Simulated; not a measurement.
**LiP2: a trial structure relaxed**

Where does this trial cell of LiP2 go when cell and atoms are let free?

Program: an electronic-structure code. Level of theory: DFT PBE, scalar-relativistic, plane waves, PAW. These are calculated values, not measurements.

## Step 1: The structure to begin with

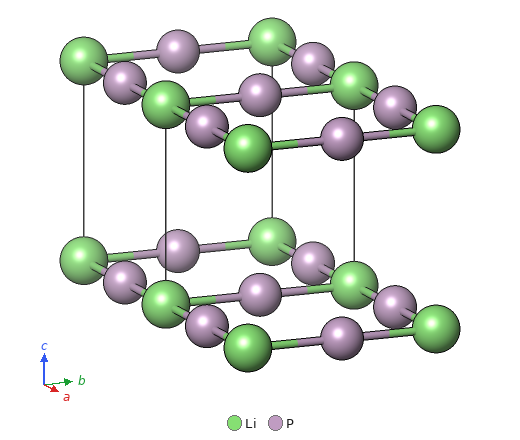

Start, viewed slightly off an axis; lithium green, phosphorus pink. 2×1×1 cells are drawn. Atoms on the faces are drawn again on the opposite ones.

Coordinates:

```xyz
3
Lattice="4.6569 0.0000 0.0000 0.0000 4.6569 0.0000 0.0000 0.0000 4.6569" Properties=species:S:1:pos:R:3 pbc="T T T"
Li    0.0000    0.0000    0.0000
P     2.3285    0.0000    0.0000
P     0.0000    2.3285    0.0000
```

A structure generator made this guess: ordered vacancies on the anion sites of rhenium trioxide (P4/mmm, No. 123). Lengths come from tabulated atomic sizes and are only a guess.

## Step 2: The guess as it stands, on a coarse mesh

Input file input.yaml:

```yaml
crystal:
  lattice:
    - [4.65692999, 0.0, 0.0]
    - [0.0, 4.65692999, 0.0]
    - [0.0, 0.0, 4.65692999]
  atoms:
    - { symbol: Li, position: [0.0, 0.0, 0.0] }
    - { symbol: P, position: [0.5, 0.0, 0.0] }
    - { symbol: P, position: [0.0, 0.5, 0.0] }
basis:
  ecutwfc: 420
kpoints:
  mp_grid: { grid: [4, 4, 4] }
hamiltonian:
  xc: pbe
scf:
  occupations: { method: gaussian, width: 0.1 }
  lower_state_search: "off"
output:
  forces: true
  stress: true
  eigenvalues: true
```

The run is started by

```sh
$ dft run input.yaml --threads 1 --pin off --max-ram 2048MiB --backend cpu --events-out ev --progress --plain --runs-dir out
```

Log, cut to the lines that bear on the results:

```text
Warning: RAYON_NUM_THREADS=1 ignored (pool sized by the plan → 1); use --threads N
[...]
Pseudopotentials: kind: paw
Pseudopotential: Li, paw, valence charge 3, recommended cutoff 420 eV (normal), Li.paw
Pseudopotential: P, paw, valence charge 5, recommended cutoff 420 eV (normal), P.paw
Functional definition: PBE
[...]
Crystal: 3 atoms, lattice volume = 100.995 Å³
Basis set: ecut = 420 eV, 1935 PW (Γ), exchange–correlation on 64×64×64 points (8 copies of the dense FFT grid, shifted against one another)
Bands: 11, of which v1, the nominal top of the filled ones, is band 7 counted from 1 (6 counted from 0)
Symmetry: 16 space group operations
Space group: P4/mmm (ITA 123), of the structure as read, at distance tolerance 4.7e-5 Å
[...]
SCF converged after 7 iterations
Free energy (F): -1712.385266 eV
[...]
E sigma→0 (E₀):  -1712.372796 eV
Entropy (-TS):   -0.024940 eV (-8.313 meV/atom)
Fermi energy:    -0.180964 eV
[...]
--- Forces (eV/Å), atoms counted from 1 ---
  atom   1  Li    -0.00000000     0.00000000     0.00000000
  atom   2  P     -0.00000000    -0.00000000     0.00000000
  atom   3  P      0.00000000     0.00000000     0.00000000
[...]
--- Stress (GPa, compression-positive) ---
       -4.961909       0.000000       0.000000
        0.000000      -4.961909       0.000000
        0.000000       0.000000      -1.335729
  P = ⅓ Tr σ = -3.7532 GPa (-37.532 kbar)
--- Band table (eV; the first three rows and the last of 18) ---
  k-point 0: bands = ["-44.6486", "-9.8874", "-7.6958", "-2.2830", "-2.2830", "-0.9083", "1.0972", "1.6662", "1.6662", "4.2407", "5.4087"]
[...]
```

Run time: 2.7 s. Hardware: 1 thread of Arm Neoverse N1, shared host; peak memory 0.3 GiB.

From the probe: pressure -3.8 GPa, largest force 0.00 eV/Å, gap on this mesh none (metal). The coarse relaxation is skipped.

[end of part 1 of 3]
